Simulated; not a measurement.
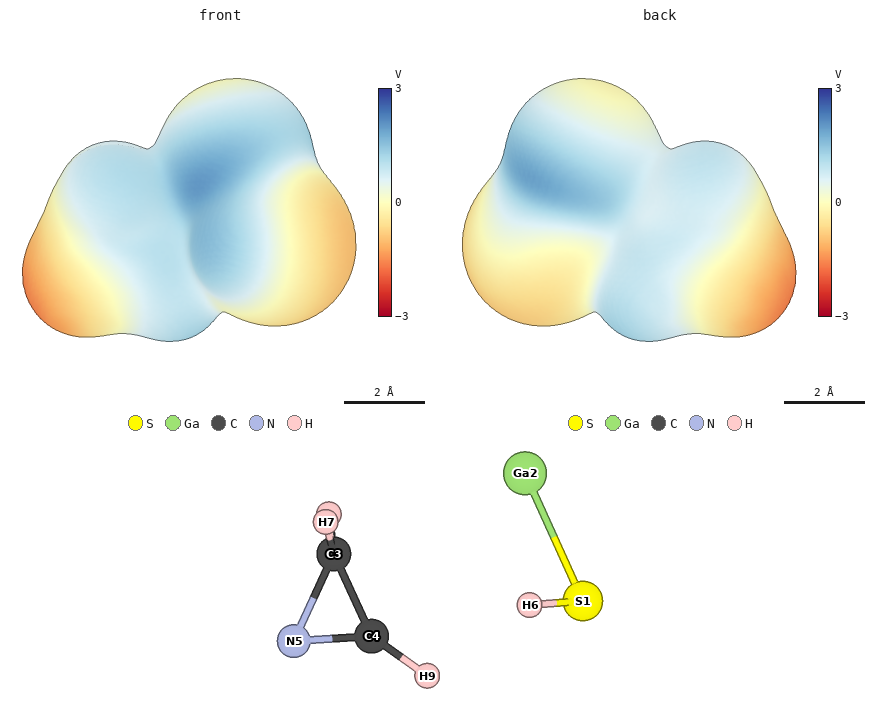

Figure 1: C₂H₄GaNS. The electrostatic potential painted on the density surface at 0.002 e/bohr³, seen from the front and from behind; red is negative and blue positive. The bare structure is drawn below in the same view.

At this geometry the atoms fall into two loosely joined parts.

The calculation used an electronic-structure code, RKS r2SCAN/def2-SVP.

```xyz
9

S     0.1944    2.7834   -0.4047
Ga    1.9343    1.3145   -0.8615
C     0.1817   -1.3829    0.1226
C    -0.7397   -0.4903    0.8089
N    -1.1424   -1.6754    0.8603
H    -0.5675    2.1235   -1.3114
H     0.1547   -1.4998   -0.9698
H     1.0975   -1.7383    0.6128
H    -1.0244    0.5191    1.1256
```

Q: Which sites attract a positive test charge, and which a negative one?

A: A positive charge is drawn to the negative regions and a negative charge to the positive ones. The most negative region (about −1.6 V, or −37 kcal/mol for a unit charge) lies over N5, the most positive (about +2.0 V, or +46 kcal/mol for a unit charge) over Ga2. N5 is a likely acceptor of a hydrogen bond.

Run time: the r2SCAN/def2-SVP relaxation behind this (9 atoms in its input) took 2.7 min on 2 threads of Arm Neoverse V2, with a peak memory of 0.18 GiB. Command: `dft run input.yaml --threads 2 --pin off --max-ram 3072MiB --backend cpu --events-out ev --progress --plain --runs-dir out`. The host was shared with other jobs. The program was a development build.
